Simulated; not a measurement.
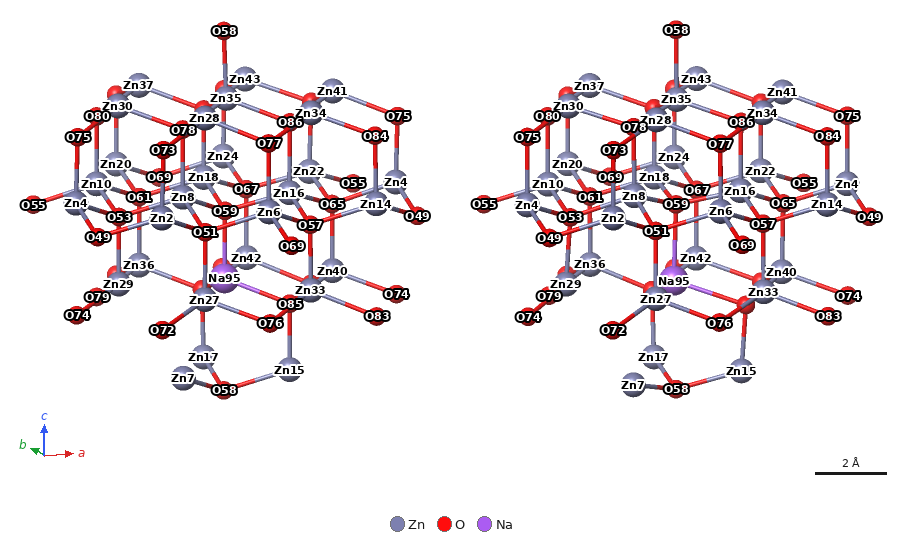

Two geometries of a defect cell of composition Zn47O47Na, drawn at one scale. One is the start of a relaxation, the other its converged end. A ball-and-stick model of the atoms within 5.8 Å of the atom that moves most (axes of the cell of the calculation (origin shifted)), seen slightly off an axis.

These are results of DFT, PBEsol, PAW, plane waves, not measurements. Settings: plane-wave cutoff 420 eV; k-point mesh 1 × 1 × 1; mesh shifted by (0.25, 0.25, 0.25); collinear spin; atoms relaxed in a fixed cell; force threshold 0.03 eV/Å; at most 80 steps.

Which one is relaxed?

Answer. The right one is the relaxed one. The largest moves, 0.19 Å, are those of Zn and O atoms. By element the largest moves are O 0.19 Å, Zn 0.19 Å, Na 0.10 Å. The cell stays as it was. Near-neighbour distances that change, for instance: Na–O 1.958 → 2.201 Å, Na–O 1.960 → 2.173 Å, Na–O 2.008 → 2.176 Å, O–Zn 2.009 → 1.907 Å. Among the angles between lasting bonds that change: Zn–O–Zn 111.0° → 102.8°, Zn–O–Na 109.5° → 103.5°, Zn–O–Na 109.3° → 103.4°. The energy falls by 1.292 eV per cell of the calculation in 6 geometry steps. Largest force component: 2.2 eV/Å at the start, 0.011 eV/Å at the end.

Time and hardware: the run behind this (95 atoms in its input, 3 SCF iterations) took 8.7 s of wall time on one NVIDIA GB200 GPU, with 8 threads of Arm Neoverse V2. The command was `dft run in.yaml --threads 8 --pin off --max-ram 118750MiB --runs-dir r --events-out ev --progress --plain --backend cuda --devices 0, --max-vram 170GiB`. The host was shared, and the program was a development build.
